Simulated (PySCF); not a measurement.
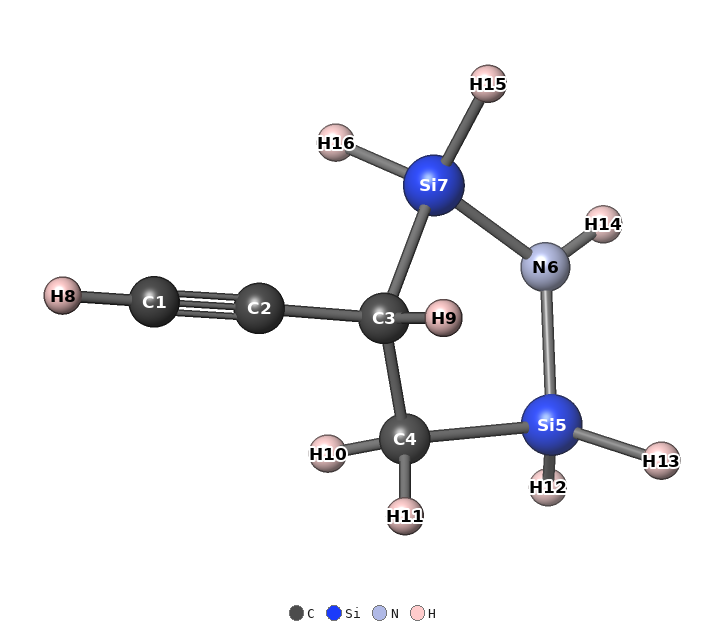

The computed structure is the end point of a GFN2-xTB optimisation. No frequency run is at hand to confirm it as a minimum. Electric field gradients from the ground-state density, B3LYP/pcJ-1 (PySCF 2.14.0), non-relativistic apart from any core potentials.

Give the largest field-gradient component, the quadrupole coupling constant and the asymmetry for 14N at N6 (Q = 20.44 mb), 2H at H8 (Q = 2.86 mb), 2H at H9 (Q = 2.86 mb), 2H at H10 (Q = 2.86 mb), 2H at H11 (Q = 2.86 mb).

| atom | V_zz (a.u.) | e²qQ/h (MHz) | η |
| --- | --- | --- | --- |
| N6 | −0.775 | −3.72 | 0.39 |
| H8 | 0.386 | 0.259 | 0.01 |
| H9 | 0.286 | 0.192 | 0.05 |
| H10 | 0.294 | 0.198 | 0.05 |
| H11 | 0.300 | 0.201 | 0.05 |

The geometry is semi-empirical. Around Si such bond lengths and angles can be off by a tenth of an ångström or more and by several degrees, and values that hang on the shape move with them.

Cost: the B3LYP/pcJ-1 indirect spin-spin coupling run behind this (16 atoms in its input) needed 3.4 min on one thread of Arm Neoverse V1, with a peak memory of 1.2 GiB. The host was shared with other jobs, which can slow a run.
